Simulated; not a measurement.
# SrHfO3 [001], cubic perovskite: uniaxial strain and lateral response

The c axis is held at a set length while the cell relaxes sideways. How do the lateral strain and the stress follow? The strained cell has c along the load; unstrained it is a = 4.1064 Å, b = 4.1064 Å, c = 4.1064 Å, α = 90.00°, β = 90.00°, γ = 90.00°, with 5 atoms. The symmetry of the cell is held, so distortions that would lower it, which this phase may prefer, aren't tested.

Calculated with an electronic-structure code, PBEsol, PAW files of the set soft_1, cutoff 600 eV, Fermi–Dirac smearing 0.02 eV, k-mesh 7×7×7, no spin polarisation, no spin-orbit coupling.

Relaxed positions at 0 %:

```
atom       x       y       z
  Hf  0.5000  0.5000  0.5000
  Sr  0.0000  0.0000  0.0000
   O  0.5000  0.5000  0.0000
   O  0.5000  0.0000  0.5000
   O  0.0000  0.5000  0.5000
```

```csv
ε_c (%),a (Å),c (Å),ε_a (%),"σ (GPa, tension positive)"
−3,4.1280,3.9832,0.525,−11.92
−1,4.1133,4.0654,0.168,−3.57
0,4.1064,4.1064,0.000,0.01
1,4.0995,4.1475,−0.169,3.23
2,4.0929,4.1886,−0.331,6.12
3,4.0864,4.2296,−0.488,8.71
```

**Question.** Fit both responses and give the free strain and the stress at −2 %, a row left out above.

Least squares with y = y0 + y1 ε + y2 ε² (ε in %) gives ε_a = −0.002 + (−0.1688) ε + (0.0022) ε² and σ = 0.00 + (3.432) ε + (−0.179) ε² GPa. The linear terms put the ratio of free to applied strain at −0.169 and the Young modulus at 343 GPa.

At −2 % the free strain comes out as 0.345 %. The run itself gives 0.344 %, so the estimate misses by 0.001 %, a rounding's worth.

The stress comes out as −7.58 GPa. The run itself gives −7.54 GPa, so the estimate misses by 0.04 GPa; the fitted rows themselves lie up to 0.04 GPa off the law.

Along a cube axis ν = C12/(C11 + C12) and Y = (C11 − C12)(C11 + 2C12)/(C11 + C12), so C11 = Y(1 − ν)/[(1 + ν)(1 − 2ν)] = 368 GPa and C12 = 75 GPa.

The negative ε² term means that the crystal stiffens in compression and softens in tension.

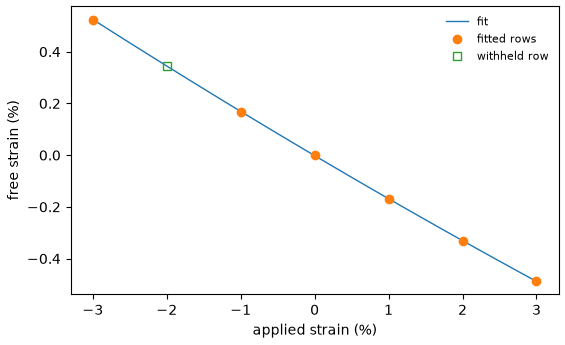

The fitted law, the rows behind it and the withheld row.

Wall times in the study that this comes from, which may hold more runs than are used here (PBEsol, SrHfO3, 5 atoms, k-mesh 7×7×7, cutoff 600 eV), all on 4 threads of Arm Neoverse N1, shared host:

| run | runs | wall time |
| --- | --- | --- |
| cell relaxation | 1 | 9.4 s |
| cell relaxation and bands | 7 | 17 to 27 s each |

[Logs are printed without paths, hosts, clocks, repeated set-up lines and the standing remarks that a program may print on its own settings, such as how far it seeks lower states.]
